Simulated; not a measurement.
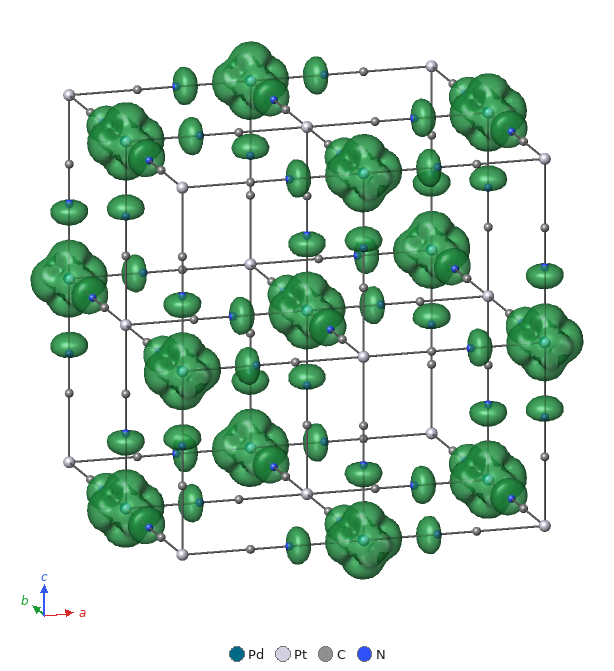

PdPtC$_{6}$N$_{6}$. Isosurface of the spin density at +0.06 e/Å³ (green), seen slightly off an axis. Sticks mark near contacts.

Space group Fm-3m; a structure generated by program, which may or may not match a known phase; spin-polarised.

All numbers below come from an electronic-structure code, DFT PBE, scalar-relativistic, plane waves, PAW.

Core electrons are frozen (PAW), and the valence fields are smoothed inside the atomic spheres.

**Which atoms carry the moments, and with what signs?**

The largest spin moments sit on Pd: +1.3 μB (×4) in one cell of 56 atoms, with smaller moments on other sites: N (up to +0.05 μB): parallel main moments, as they must be, since the calculation's own cell holds one magnetic site. The cell of the calculation (14 atoms) carries 2.0 μB of net spin moment.

Cost: the PBE cell relaxation behind this (14 atoms in its input) took 98 s (wall time) on one thread of Intel Xeon Platinum 8488C (Sapphire Rapids), with a peak memory of 0.94 GiB. The host was shared with other jobs. The program was a development build.
